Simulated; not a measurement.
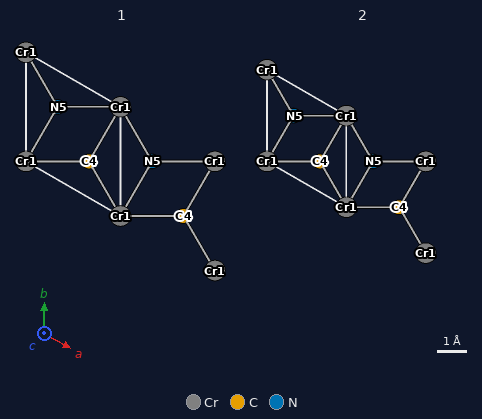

Two geometries of crystalline CrCN (a generated structure, set up in P6_3/mmc) (coarse preliminary run), drawn at one scale. One is the start of a relaxation, the other its converged end. The picture is a ball-and-stick view of the cell of the calculation, repeated 2 × 1 × 1 with one cell outlined, seen along the c axis.

Level of theory: DFT PBE, scalar-relativistic, plane waves, PAW. Settings: plane-wave cutoff 420 eV; k-point mesh 6 × 6 × 4; occupations gaussian; smearing width 0.1 eV; collinear spin; cell and atoms relaxed; force threshold 0.04 eV/Å; at most 70 steps.

Q: Which of the two is the end point?

A: Structure 2 is the relaxed one. Over 7 accepted moves (9 points after the start) the energy falls by 573 meV per atom. All forces vanish by symmetry, so only the cell relaxes. Pressure: −35.81 GPa at the start and 0.03 GPa at the end. The SCF was repeated twice at an unchanged geometry on a basis and grid sized afresh for the cell, which shifted the energy by 0.4 meV per atom at most. No atom moves by more than 0.005 Å relative to the cell. The drawn cell changes as follows: a = b 3.860 → 3.244 Å (−16.0 %), c 4.853 → 5.203 Å (+7.2 %); the volume changes by −24.3 %. Some distances before and after: C–N 2.229 → 1.873 Å, Cr–N 2.538 → 2.280 Å, C–Cr 2.538 → 2.280 Å, Cr–Cr 2.427 → 2.602 Å. Among the angles between lasting bonds that change: Cr–C–Cr 57.1° → 69.6°, Cr–N–Cr 57.1° → 69.6°, Cr–C–Cr 99.0° → 90.7°. The space group stays P6_3/mmc (No. 194). The program noted that the starting moments weren't kept. The run may lie on a higher electronic state than the lowest, so the end point isn't shown to be the ground-state structure.

Run time: the PBE cell relaxation behind this (6 atoms in its input) took 5.2 min of wall time on one thread of Intel Xeon at 2.5 GHz (Skylake/Cascade Lake), with a peak memory of 0.55 GiB. The command was `dft run input.yaml --threads 1 --pin off --max-ram 2560MiB --backend cpu --events-out ev --progress --plain --runs-dir out`. The host was shared, so the time is rough. The program was a development build.
